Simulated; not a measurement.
# Dielectric response of SrZrO3 (001), SrO faces films, part 5 of 5

Wanted: ε of perovskite SrZrO3 (001), SrO faces by finite fields on slabs, and the band edges against the vacuum where run.

Plane-wave DFT, PBE, built-in PAW (set soft_1); PAW set soft_1 (the session's first sound run).

So far. Step 23 (Band edges against the vacuum, levels PBE): The program warns that the averaged potential varies by 0.37 eV in the slab's middle, which these edges carry as an error. Step 24 (The bulk with HSE06): The gap is 4.96 eV.

### Step 25. Band edges against the vacuum, levels HSE06

This step: plane-wave DFT, PBE, built-in PAW (set soft_1); band edges against the vacuum, bulk levels by HSE06; PAW set soft_1.

System of this step: SrZrO3 (001), SrO faces, 5 units. The cell holds 27 atoms: 6 Sr, 16 O and 5 Zr. Cell: a = 4.100 Å, b = 4.100 Å, c = 38.500 Å, α = 90.0°, β = 90.0°, γ = 90.0°. It derives from SrZrO3 (perovskite SrZrO3). Vacuum lies along c.

The same line-up with the hybrid's levels.

align.yaml reads:

```yaml
surface:
  bulk: { run: bulk.run, levels_from: { run: bulk-hse.run } }
  slab: { run: rel5.run, axis: 3 }
  face: plus
  period: 4.1
```

On the command line:

```
$ dft align-bands align.yaml -- --threads 4 --pin off
```

Numbers of over 12 decimals in the logs are rounded to 6 here.

Log:

```text
plus face
ionisation energy 5.283 eV
electron affinity 0.323 eV
  bulk: levels by hse06 on the potential of pbe; from 17.20 to 21.30 Å its average varies by 0.3718 eV and climbs by -0.0000; the bulk's density to 2.60 % (its layers are strained against the bulk's: take a thicker slab or side, or run the bulk at their strain); the bulk's run parts from the cell's at basis.xc_grid, basis.xc_grid of the levels' run
  vacuum: slopes by 0.0000 eV/Å; line-up 10.2137 eV
  of the bulk's run: of the levels' run: its band edges are its mesh's, and a band can turn off it. A run with kpoints.band_path: { path: [VBM, CBM], npoints: 1 } finds the zone's
[...]
```

Run time: 0.06 s. Hardware: 4 threads of AMD EPYC 9B45 (Zen 5), shared host.

This step gave:

```
ionisation energy : 5.283 eV
electron affinity : 0.3225 eV
```

Check by hand: ionisation energy less affinity, 5.28 − (0.32) = 4.96 eV, is the bulk gap at this level.

The program warns that the averaged potential varies by 0.37 eV in the slab's middle, which these edges carry as an error.

### Step 26. The same run with other settings

This step: plane-wave DFT, PBE, built-in PAW (set soft_1).

System of this step: SrZrO3 (001), SrO faces, 2 units. The cell holds 12 atoms: 3 Sr, 7 O and 2 Zr. Its edges and angles: a = 4.100 Å, b = 4.100 Å, c = 26.200 Å, α = 90.0°, β = 90.0°, γ = 90.0°. It derives from SrZrO3 (perovskite SrZrO3). Vacuum lies along c.

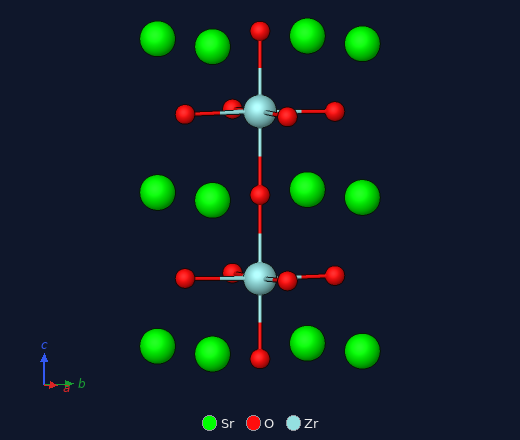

The cell of this step (strontium green, oxygen red, zirconium light teal). Some periodic images of atoms are drawn too.

A run with a changed input: it repeats the earlier run at 0.1 V/Å, 2 units with scf.occupations.method from fixed to fermi_dirac, scf.occupations.width to 0.15, basis.ecutrho_ratio to 4 and basis.ecutwfc to 600 eV.

input.yaml reads:

```yaml
crystal:
  lattice:
    - [4.1, 0.0, 0.0]
    - [0.0, 4.1, 0.0]
    - [0.0, 0.0, 26.2]
  atoms:
    - { symbol: Sr, position: [0.0, 0.0, 0.3491296741] }
    - { symbol: O, position: [0.5, 0.5, 0.33907392] }
    - { symbol: Zr, position: [0.5, 0.5, 0.417897764] }
    - { symbol: O, position: [0.0, 0.5, 0.4194453462] }
    - { symbol: O, position: [0.5, 0.0, 0.4194453462] }
    - { symbol: Sr, position: [0.0, 0.0, 0.5000000045] }
    - { symbol: O, position: [0.5, 0.5, 0.5000000043] }
    - { symbol: Zr, position: [0.5, 0.5, 0.5821022334] }
    - { symbol: O, position: [0.0, 0.5, 0.5805546476] }
    - { symbol: O, position: [0.5, 0.0, 0.5805546476] }
    - { symbol: Sr, position: [0.0, 0.0, 0.6508703335] }
    - { symbol: O, position: [0.5, 0.5, 0.6609260785] }
kpoints:
  mp_grid: { grid: [6, 6, 1] }
hamiltonian:
  xc: pbe
  pseudopotentials: { kind: paw, paw: { folder: soft_1 } }
scf:
  occupations: { method: fermi_dirac, width: 0.15 }
  convergence: { dr2_threshold: 1.0e-10 }
efield:
  axis: 3
  dipole_correction: true
  ramp_position: 0.97
  ramp_width: 0.06
  amplitude: 0.1
output:
  write_potential: true
  write_density: true
  volumetric_format: npy
basis:
  ecutrho_ratio: 4
  ecutwfc: "600 eV"
```

On the command line:

```
$ dft run input.yaml --threads 4 --pin off --max-ram 8192MiB --backend cpu --events-out ev --progress --plain --runs-dir out
```

Log:

```text
band count auto-derived: 62 (N_el = 96.0; filled up to band 48; 60 by the electrons, moments and atoms)
[...]
Crystal: 12 atoms, lattice volume = 440.422 Å³
Basis set: ecut = 600 eV, 14725 PW (Γ)
Bands: 62, of which v1, the nominal top of the filled ones, is band 48 counted from 1 (47 counted from 0)
Symmetry: 8 space group operations
k-points: 10 of 36
[...]
SCF iter   1: F=—  HF=-23006.783540 eV  |F-HF|=—  |Δ(HF+E_count)|=         —  Δρ=1.04e-1  dr2=5.49e1  ethr=3.10e-3  p=0.106 e·Å  D=4.36e-2 V/Å  ΔV_dip=-1.14 eV  dr2_dipole=2.13e-3  V_vac-E_F(+/−)=9.84/8.58 eV  ⟨swp⟩=14.8  Hψ=4079  notcnv=0
[...]
SCF iter  16: F=-22991.431236 eV  HF=-22991.431236 eV  |F-HF|=1.09e-11  |Δ(HF+E_count)|=  1.38e-10  Δρ=9.07e-8  dr2=2.51e-11  ethr=1.00e-12  p=0.082 e·Å  D=3.36e-2 V/Å  ΔV_dip=-0.88 eV  dr2_dipole=3.60e-14  V_vac-E_F(+/−)=3.42/1.90 eV  ⟨swp⟩=23.8  Hψ=3724  notcnv=0
SCF 1 converged in 16 iterations: F = -22991.431236 eV  dr2 = 2.51e-11
[...]
SCF converged after 16 iterations
Free energy (F): -22991.431236 eV
[...]
Internal energy: -22991.431139 eV  (E = F + TS)
E sigma→0 (E₀):  -22991.431187 eV
Entropy (-TS):   -0.000097 eV (-0.008 meV/atom)
Fermi energy:    2.686525 eV
Dipole field:    D = 0.033624 V/Å  (p = 0.081838 e·Å, saw-weighted, corrected)
Work function:   not extracted (applied field tilts the vacuum); planar V_es + V_field profile in the machine report
[...]
--- Band table (eV; the first three rows and the last of 10) ---
  k-point 0: bands = [... 44 lower, 0.4225, 0.7163, 0.7163, 0.8717, 3.9555, 4.2236, 4.3858, 4.3962, ... 10 higher]
  k-point 1: bands = [... 44 lower, 0.3897, 0.5123, 0.6594, 0.9425, 4.2074, 4.6347, 4.8423, 4.9974, ... 10 higher]
  k-point 2: bands = [... 44 lower, 0.4736, 0.5667, 0.7768, 0.9368, 4.8602, 5.2761, 5.2945, 6.0622, ... 10 higher]
  k-point 9: bands = [... 44 lower, 0.5711, 0.8625, 0.8625, 0.8654, 6.4176, 6.4176, 6.6329, 6.6329, ... 10 higher]
```

It took 8.8 s on 4 threads; peak memory 1.5 GiB.

Numbers from this step:

```yaml
dipole_along_the_normal: 0.08184 e·Å
```

| quantity | this run | earlier run | difference |
| --- | --- | --- | --- |
| dipole along the normal (e·Å) | 0.08184 | 0.08179 | 5.1e-5 |

The dipole moves by under 0.5 % or 5e-5 e·Å. The run took 16 SCF cycles against 15.

### Step 27. A changed input: crystal.symmetry = {"detect": false}

Another changed input: it repeats the earlier run at 0.1 V/Å, 2 units with crystal.symmetry to detect: false.

input.yaml, as its differences from that of step 26:

```diff
@@ -18,2 +18,3 @@
     - { symbol: O, position: [0.5, 0.5, 0.6609260785] }
+  symmetry: { detect: false }
 kpoints:
@@ -24,3 +25,3 @@
 scf:
-  occupations: { method: fermi_dirac, width: 0.15 }
+  occupations: { method: fixed }
   convergence: { dr2_threshold: 1.0e-10 }
@@ -36,4 +37 @@
   volumetric_format: npy
-basis:
-  ecutrho_ratio: 4
-  ecutwfc: "600 eV"
```

Log:

```text
[...]
Crystal: 12 atoms, lattice volume = 440.422 Å³
Basis set: ecut = 420 eV, 8591 PW (Γ)
Bands: 60, of which v1, the nominal top of the filled ones, is band 48 counted from 1 (47 counted from 0)
Symmetry: 1 space group operations
k-points: 20 of 36 (time reversal used)
[...]
SCF iter   1: F=—  HF=-23006.763435 eV  |F-HF|=—  |Δ(HF+E_count)|=         —  Δρ=1.03e-1  dr2=5.46e1  ethr=3.10e-3  p=0.106 e·Å  D=4.36e-2 V/Å  ΔV_dip=-1.14 eV  dr2_dipole=2.11e-3  V_vac-E_F(+/−)=12.97/11.72 eV  ⟨swp⟩=6.7  Hψ=5074  notcnv=0  defer=176
[...]
SCF iter  15: F=-22991.407602 eV  HF=-22991.407602 eV  |F-HF|=5.82e-11  |Δ(HF+E_count)|=  1.49e-10  Δρ=1.28e-7  dr2=4.58e-11  ethr=1.00e-12  p=0.082 e·Å  D=3.36e-2 V/Å  ΔV_dip=-0.88 eV  dr2_dipole=1.69e-14  V_vac-E_F(+/−)=5.14/3.63 eV  ⟨swp⟩=26.6  Hψ=8572  notcnv=0
SCF 1 converged in 15 iterations: F = -22991.407602 eV  dr2 = 4.58e-11
[...]
SCF converged after 15 iterations
[...]
Free energy (F): -22991.407602 eV
[...]
Internal energy: -22991.407602 eV  (E = F + TS)
E sigma→0 (E₀):  -22991.407602 eV
Fermi energy:    0.962896 eV
Dipole field:    D = 0.033603 V/Å  (p = 0.081787 e·Å, saw-weighted, corrected)
Work function:   not extracted (applied field tilts the vacuum); planar V_es + V_field profile in the machine report
[...]
--- Band table (eV; the first three rows and the last of 20) ---
  k-point 0: bands = [... 44 lower, 0.4227, 0.7165, 0.7165, 0.8722, 3.9563, 4.2237, 4.3864, 4.3963, ... 8 higher]
  k-point 1: bands = [... 44 lower, 0.3897, 0.5125, 0.6598, 0.9430, 4.2082, 4.6353, 4.8423, 4.9974, ... 8 higher]
  k-point 2: bands = [... 44 lower, 0.4737, 0.5671, 0.7769, 0.9372, 4.8609, 5.2767, 5.2945, 6.0617, ... 8 higher]
  k-point 19: bands = [... 44 lower, 0.5709, 0.8625, 0.8625, 0.8659, 6.4175, 6.4175, 6.6330, 6.6330, ... 8 higher]
```

It took 8.2 s on 4 threads; peak memory 1.2 GiB; 32 s of CPU time.

Numbers from this step:

* gap on the k-mesh: 2.993 eV
* dipole along the normal: 0.08179 e·Å

| quantity | this run | earlier run | difference |
| --- | --- | --- | --- |
| dipole along the normal (e·Å) | 0.08179 | 0.08179 | -9.6e-9 |
| gap on the k-mesh (eV) | 2.993 | 2.993 | -3.0e-7 |

Nothing in the table moves by 0.01 in its unit (for the dipole 0.5 % and 5e-5 e·Å).

### Step 28. Results

```json
{
 "electronic ε from the thickness series": "4.46",
 "local electronic ε, middle of 5 units": "4.55",
 "ionisation energy, levels by PBE": "4.25 eV",
 "electron affinity, levels by PBE": "0.803 eV",
 "ionisation energy, levels by HSE06": "5.28 eV",
 "electron affinity, levels by HSE06": "0.323 eV"
}
```

**Reading.** The films give an electronic ε of 4.46; a static ε was not obtained. The slope of the series and the field inside the thickest film give 4.46 and 4.55, in agreement. With relaxed atoms the series gives no finite ε: the film is polar, near an instability or conducts. HSE06 levels deepen the valence edge by 1.03 eV on the same PBE surface dipole. The alignment warns that the averaged potential still varies by 0.37 eV in the slab's middle, which the band edges carry as an error. The in-plane lattice constants are held at typed bulk values. Semilocal functionals tend to overestimate the electronic ε a little.

[Logs are printed without paths, hosts, clocks, repeated set-up lines and the standing remarks that a program may print on its own settings, such as how far it seeks lower states.]

[Hosts, paths, dates, database ids (printed as entryN), source tags and the programs' standing remarks are cut or masked in the printed files.]

[Maps of the electrostatic potential energy from the program leave out the sawtooth potential of an applied field or a dipole correction, so their vacuum need not be flat; planar profiles and work functions include it.]
